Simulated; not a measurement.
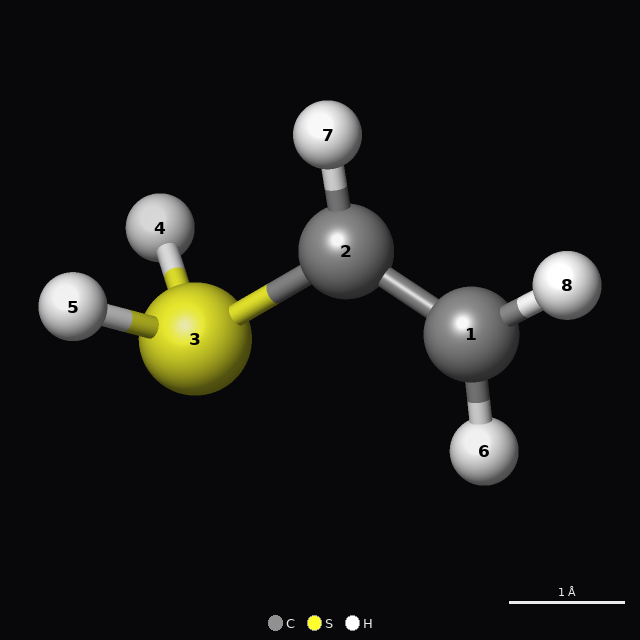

Atoms carry their numbers in the input. State: charge +1, singlet. The computed structure is the end point of a PBE0-D4/def2-TZVP optimisation. No frequency run is at hand to confirm it as a minimum.

### How are the neighbours of atom 2 arranged?

C2 has 3 neighbours (C1 at 1.32, S3 at 1.77, H7 at 1.08 Å); the arrangement is trigonal planar.

### How are the neighbours of atom 3 arranged?

S3 has 3 neighbours (C2 at 1.77, H4 at 1.36, H5 at 1.36 Å); the arrangement is trigonal pyramidal.

### What is the geometry at C1?

C1 has 3 neighbours (C2 at 1.32, H6 at 1.08, H8 at 1.09 Å); the arrangement is trigonal planar.

Cost: the PBE0-D4/def2-TZVP run behind this (8 atoms in its input) took 14 s of wall time on 2 threads of Arm Neoverse V2. The host was shared, and the program was a development build.
